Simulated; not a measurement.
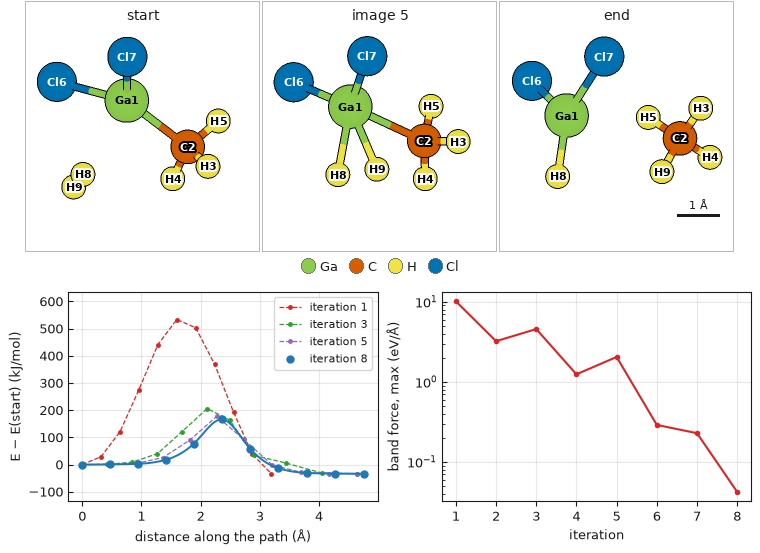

NEB run on CH5Cl2Ga, made up at the start of CH3Cl2Ga and H₂. Images are numbered from 0 (start) to 10 (end). The plot follows the band through its iterations. Style: ball-and-stick. Shown from a free direction.

Computed with RKS r2SCAN/def2-SVP.

Input
```yaml
crystal:
  periodic: [false, false, false]
  atoms:
    - { symbol: Ga, position_ang: [0.020195, 0.073631, 0.37849] }
    - { symbol: C, position_ang: [0.022674, 0.357369, 2.297493] }
    - { symbol: H, position_ang: [-0.914543, -0.010155, 2.739184] }
    - { symbol: H, position_ang: [0.881177, -0.152357, 2.757848] }
    - { symbol: H, position_ang: [0.106735, 1.436473, 2.500209] }
    - { symbol: Cl, position_ang: [1.826147, -0.142178, -0.770176] }
    - { symbol: Cl, position_ang: [-1.774271, 0.144528, -0.810211] }
    - { symbol: H, position_ang: [-0.659384, -2.380886, 0.519266] }
    - { symbol: H, position_ang: [0.06097, -2.485526, 0.742398] }
basis:
  gaussian: { orbitals: def2-SVP }
hamiltonian:
  xc: r2scan
neb:
  order_check: false
  images: 9
  f_tol: 0.05
  max_iterations: 60
  initial_path: linear
  final_atoms:
    - { symbol: Ga, position_ang: [-0.10162743, -0.75228313, -0.46179556] }
    - { symbol: C, position_ang: [-9.019e-05, -0.16996134, 2.50995615] }
    - { symbol: H, position_ang: [-0.93722619, 0.39978361, 2.50286869] }
    - { symbol: H, position_ang: [0.435884, -0.17171412, 3.51839464] }
    - { symbol: H, position_ang: [0.72646474, 0.29996688, 1.82912926] }
    - { symbol: Cl, position_ang: [1.6377161, 0.39754624, -0.97169133] }
    - { symbol: Cl, position_ang: [-1.94862117, 0.33041504, -0.55339465] }
    - { symbol: H, position_ang: [-0.04463277, -2.27757892, -0.24614161] }
    - { symbol: H, position_ang: [-0.19816711, -1.21527525, 2.22717542] }
```

Command:
```bash
dft run input.yaml --threads 4 --pin off --max-ram 5120MiB --backend cpu --events-out ev --progress --plain --runs-dir out
```

**Judge this run.**

The run is converged, with reservations. The band converged in 8 iterations. The largest component of the band force went from 10 to 0.042 eV/Å. The climbing image converged on the top of the path. Its curvatures weren't checked. The straight starting path can push atoms close together and costs iterations. The first iteration put the highest image at 533.6 kJ/mol. The energy climbs by 166.4 kJ/mol to image 5 and then falls by 199.8 kJ/mol, so the end point sits at −33.5 kJ/mol.

Limits of the set-up: the start holds two separate molecules, 2.6 Å apart at their closest, whose relative position is a soft coordinate and is computed without a dispersion correction.

Cost: the r2SCAN/def2-SVP path search behind this (9 atoms in its input) took 3.1 min (wall time) on 4 threads of Arm Neoverse V1, with a peak memory of 0.19 GiB. The host was shared with other jobs. The program was a development build.
